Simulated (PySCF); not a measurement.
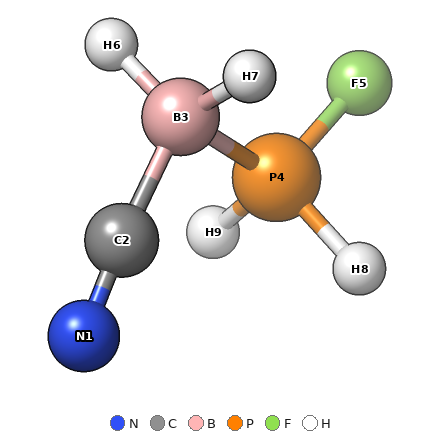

CH₄BFNP, SMILES N#C[BH2-][PH2+]F. Vertical core-electron binding energies by ΔSCF (SCAN, pcX-2 on the ionised atom, pcseg-1 elsewhere, spin-free X2C; PySCF 2.14.0, at a PBE0-D3(BJ)/def2-SVP geometry (no frequency check)), gas phase, against the vacuum level. One atom of each kind was ionised; within a panel, areas follow the number of like atoms and 2j + 1 (2p levels are split by first-order spin-orbit coupling, an approximation), each panel is scaled alone, Gaussians of 0.8 eV full width. Only the regions named are shown.

Predict the P 2p and B 1s photoelectron lines.

| level | atoms | binding energy (eV) |
| --- | --- | --- |
| P 2p1/2 | P4 | 141.3 |
| P 2p3/2 | P4 | 140.4 |
| B 1s | B3 | 195.5 |

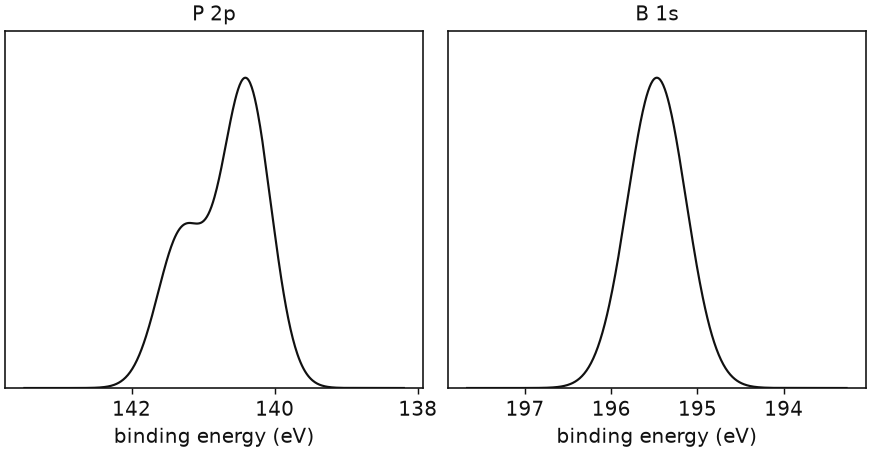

Caveats: one conformer of a flexible molecule.

Timing: the PySCF run behind this (9 atoms in its input) took 15 s of wall time on one thread of Intel Xeon 6975P-C, with a peak memory of 0.52 GiB. The host was shared, so the time is rough.
